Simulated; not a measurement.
# C₂H₅FSZn (SMILES [CH3][Zn][CH](F)S): what the fields show

The calculation's input:

```
crystal:
  periodic: [false, false, false]
  atoms:
    - { symbol: C, position_ang: [-0.48494, 0.29692, 2.07834] }
    - { symbol: Zn, position_ang: [0.56963, -0.41284, 0.50128] }
    - { symbol: C, position_ang: [0.54953, -0.75461, -1.53411] }
    - { symbol: F, position_ang: [-0.86452, -0.90044, -1.40583] }
    - { symbol: S, position_ang: [0.89874, 0.54806, -2.73336] }
    - { symbol: H, position_ang: [0.01441, 0.19472, 3.03352] }
    - { symbol: H, position_ang: [-0.69792, 1.35021, 1.91785] }
    - { symbol: H, position_ang: [-1.42908, -0.23743, 2.127] }
    - { symbol: H, position_ang: [0.8823, -1.67472, -2.01743] }
    - { symbol: H, position_ang: [0.56184, 1.59014, -1.96726] }
basis:
  gaussian: { orbitals: def2-SVP }
hamiltonian:
  xc: revpbe
  dispersion: d4
relax:
  f_tol: 0.015
  max_steps: 40
output:
  orbitals: {}
```

Launched as:

```sh
dft run input.yaml --threads 2 --pin off --max-ram 3072MiB --backend cpu --events-out ev --progress --plain --runs-dir out
```

The fields are those of the relaxed geometry.

All numbers below come from RKS revPBE-D4/def2-SVP.

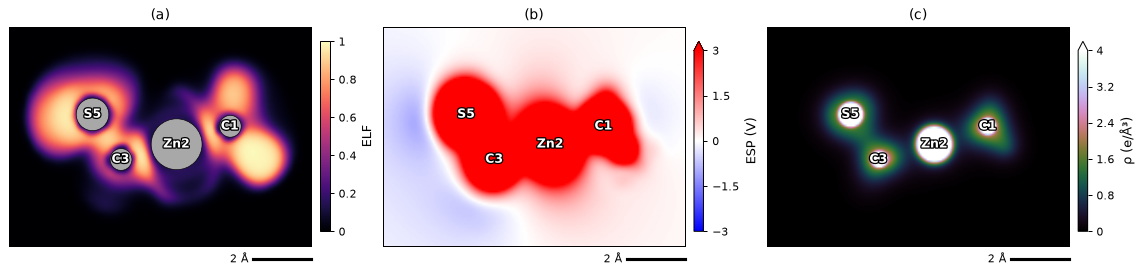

Figure 1. (a) ELF; (b) molecular electrostatic potential; (c) electron density on the plane of atoms Zn2, C3 and S5. Grey discs cover the atomic cores in the ELF map.

### What does the map show?

The section cuts through C, Zn and S sites. C–S (1.84 Å): ρ is about 1.2 e/Å³ halfway; the ELF peaks at about 0.90 between the atoms, as expected for localised, covalent bonding. C–Zn (1.95 Å): ρ is about 0.72 e/Å³ halfway; the ELF peaks at about 0.90 in the valence shell of C, 0.7 Å from its nucleus, and is about 0.45 at the midpoint. The ELF also peaks beside S5, away from the bonds: lone-pair regions. In this plane, outside the dense part of the molecule, the potential is most negative (−1.0 V) near S5.

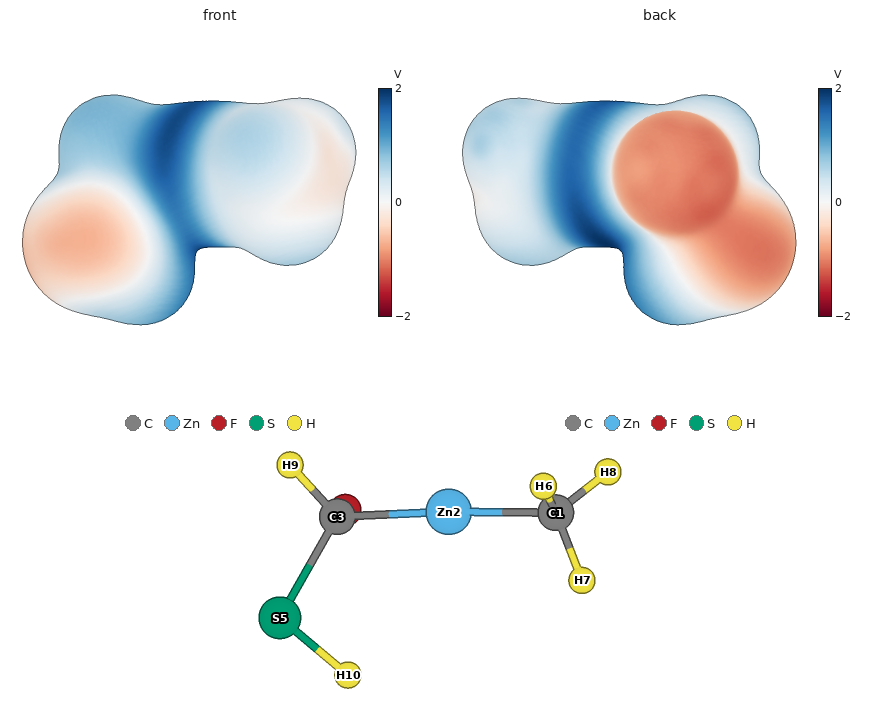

Figure 2. The electrostatic potential painted on the density surface at 0.002 e/bohr³, seen from the front and from behind; the colour scale runs from red (negative) to blue (positive). The bare structure is drawn below in the same view.

### Where is the surface potential most negative and most positive?

The most negative region (about −1.1 V) lies over F4, the most positive (about +1.9 V) over Zn2.

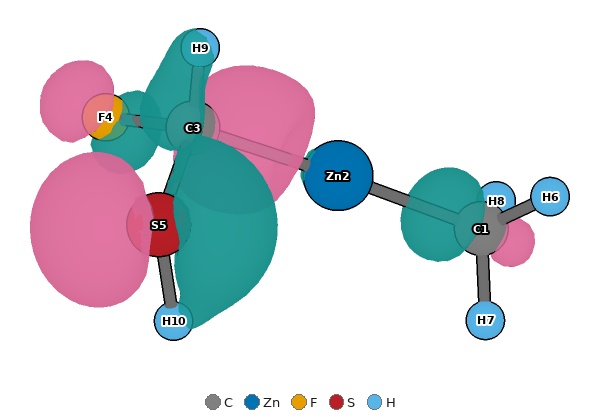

Figure 3. The HOMO at ±0.15 Å⁻³ᐟ² (teal and pink are the two phases), seen at a tilt.

### Describe this orbital and give its energy.

By Hirshfeld shares it lies mainly on S5 (about 45 %), C3 (about 20 %), Zn2 (about 10 %), F4 (about 10 %) and C1 (about 5 %). Its energy is −5.40 eV.

Timing: the revPBE-D4/def2-SVP relaxation behind this (10 atoms in its input) took 31 s of wall time on 2 threads of Arm Neoverse V2, with a peak memory of 0.17 GiB. The host was shared with other jobs. The program was a development build.
